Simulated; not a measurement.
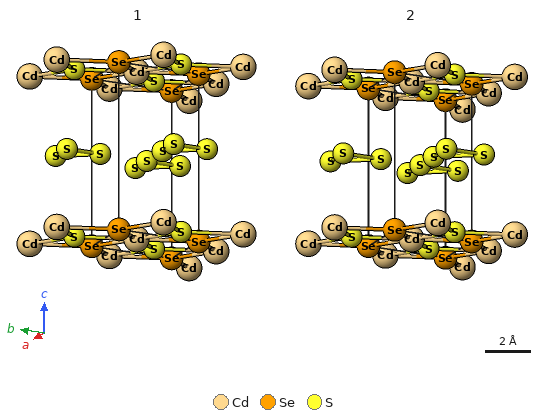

Two geometries of a crystal of CdSeS₄ (a generated structure, set up in P-6m2), drawn at one scale. One is the start of a relaxation, the other its converged end. A ball-and-stick model of the cell of the calculation, seen from a free direction.

Method: DFT PBE, scalar-relativistic, plane waves, PAW. Set-up: plane-wave cutoff 420 eV; k-point mesh 12 × 12 × 6; occupations gaussian; smearing width 0.1 eV; no spin polarisation; cell and atoms relaxed; force threshold 0.01 eV/Å; at most 80 steps.

> Which geometry has the lower energy?

Structure 1 is the relaxed one. The largest moves relative to the cell, 0.20 Å, are those of S atoms. Se and Cd stay in place. The volume changes by +13.8 %, with a = b 4.810 → 4.979 Å (+3.5 %), c 7.159 → 7.602 Å (+6.2 %). Near-neighbour distances that change, for instance: S–S 2.460 → 2.902 Å, S–S 2.349 → 2.077 Å, Cd–S 2.777 → 2.875 Å, Cd–Se 2.777 → 2.875 Å. The space group stays P-6m2 (No. 187). After 8 accepted moves (10 points after the start) the energy has fallen by 0.386 eV per cell of the calculation. Largest force component: 0.35 eV/Å at the start, 0.0011 eV/Å at the end. Pressure: 0.11 GPa at the start and 0.00 GPa at the end. The line search rejected the trial step at point 3 of the run, counted from 0. The SCF was repeated once at an unchanged geometry on a basis and grid sized afresh for the cell, which shifted the energy by 2.0 meV per cell of the calculation at most.

Limits of the set-up: without a dispersion correction the spacing of layers or molecules that only dispersion holds together is unreliable.

The PBE cell relaxation behind this (6 atoms in its input) took 8 min of wall time on one thread of Arm Neoverse V2, with a peak memory of 0.62 GiB. The command was `dft run input.yaml --threads 1 --pin off --max-ram 2560MiB --backend cpu --events-out ev --progress --plain --runs-dir out`. The host was shared, so the time is rough. The program was a development build.
